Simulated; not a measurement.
**FH₃NOSi (doublet): density, localisation and related maps**

The calculation's input:

```
crystal:
  periodic: [false, false, false]
  atoms:
    - { symbol: "N", position_ang: [-0.8401, 0.7254, 0.0521] }
    - { symbol: Si, position_ang: [0.3357, -0.5331, 0.0698] }
    - { symbol: O, position_ang: [0.7188, -0.8887, 1.6831] }
    - { symbol: F, position_ang: [-0.2113, -1.9, -0.6728] }
    - { symbol: H, position_ang: [-1.0694, 0.9807, -0.9824] }
    - { symbol: H, position_ang: [-0.4402, 1.6334, 0.4534] }
    - { symbol: H, position_ang: [-1.3282, 0.01289, 0.63149] }
magnetization:
  spin_polarized: true
  initial_magnetization: 1
basis:
  gaussian: { orbitals: cc-pVDZ }
hamiltonian:
  xc: pbe0
  dispersion: d4
relax:
  f_tol: 0.02
  max_steps: 50
output:
  orbitals: {}
```

Run with:

```sh
dft run input.yaml --threads 2 --pin off --max-ram 3072MiB --backend cpu --events-out ev --progress --plain --runs-dir out
```

The fields are those of the run's last geometry, not of the input's.

Computed with an electronic-structure code, UKS PBE0-D4/cc-pVDZ.

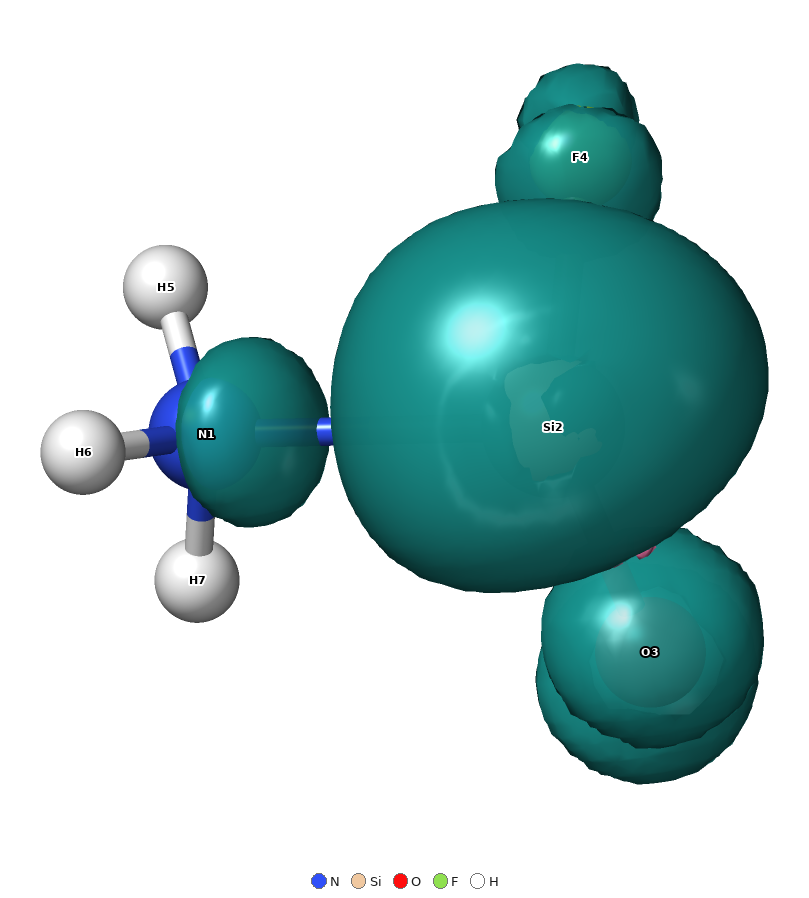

Figure 1. Isosurfaces of the spin density (α minus β) at +0.03 (teal) and −0.03 e/Å³ (pink), seen across its widest extent.

### Which atoms carry the spin?

The unpaired spin (1 electron) lies mostly on Si2 (about 0.6), O3 (about 0.2) and F4 (about 0.1), in electrons by Hirshfeld's partition.

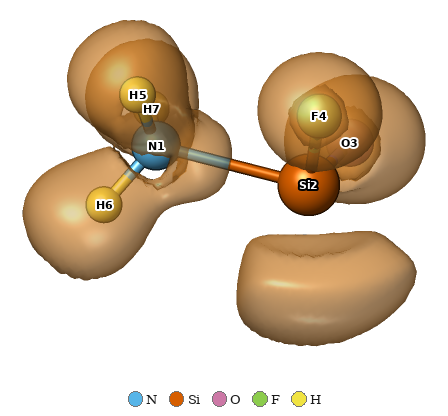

Figure 2. Isosurface of the ELF at 0.75 (orange), seen from one side. Only the valence region is drawn (cores and ρ < 0.01 e/Å³ removed).

### Describe the localisation domains.

The surface consists of one lobe on Si, pointing away from the bonds (non-bonding electrons), one region wrapped around F (its lone pairs, merged into a ring or cap), one region wrapped around O (its lone pairs, merged into a ring or cap) and one joined region spread over several atoms (H, N), in which their bonds and any lone pairs are merged. Profiles from the grid: Si–O (1.57 Å): the ELF peaks at about 0.80 between the atoms (a short, strongly polar bond). Si–F (1.67 Å): the ELF peaks at about 0.80 in the valence shell of F, 0.6 Å from its nucleus, and is about 0.45 at the midpoint.

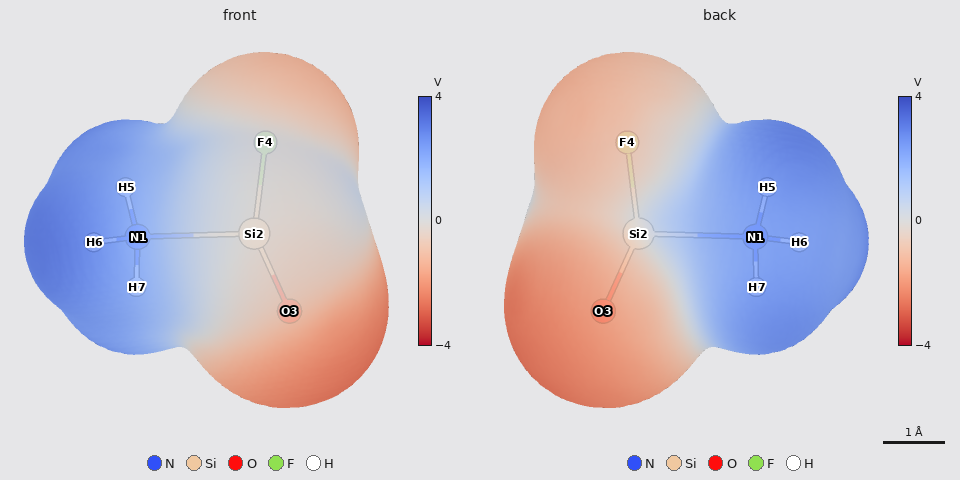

Figure 3. The molecular electrostatic potential painted on the density surface at 0.002 e/bohr³, seen from the front and from behind; the colour scale runs from red (negative) to blue (positive).

### Describe the electrostatic potential map.

The most negative region (about −2.6 V, or −60 kcal/mol for a unit charge) lies over O3, the most positive (about +3.1 V, or +71 kcal/mol for a unit charge) over H6. O3 is a likely acceptor of a hydrogen bond.

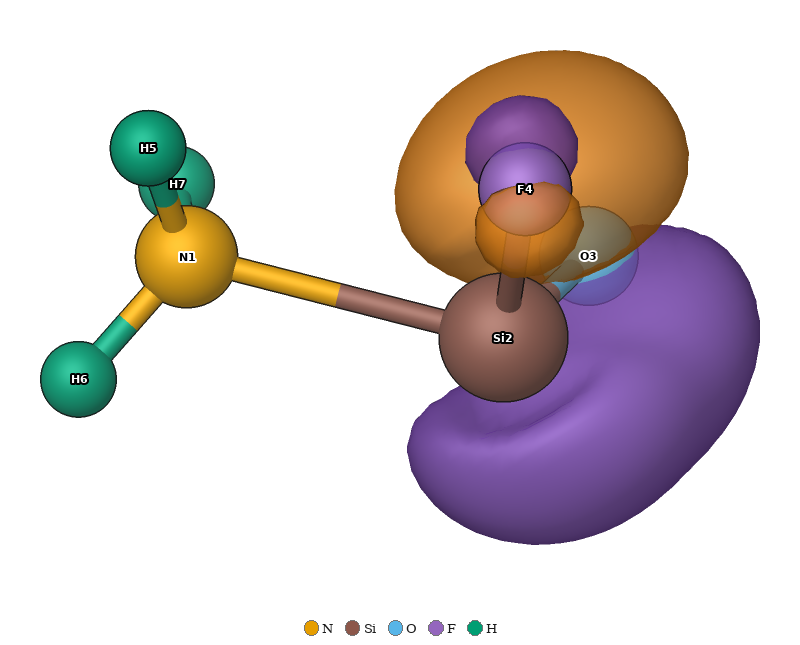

Figure 4. The HOMO (β) at ±0.15 Å⁻³ᐟ² (orange and purple are the two phases), seen from one side.

### What is the character of this orbital?

By Hirshfeld shares it lies mainly on O3 (about 70 %) and Si2 (about 25 %). Its energy is −7.21 eV.

Timing: the PBE0-D4/cc-pVDZ relaxation behind this (7 atoms in its input) took 38 s (wall time) on 2 threads of Arm Neoverse V2, with a peak memory of 0.19 GiB. The host was shared with other jobs. The program was a development build.
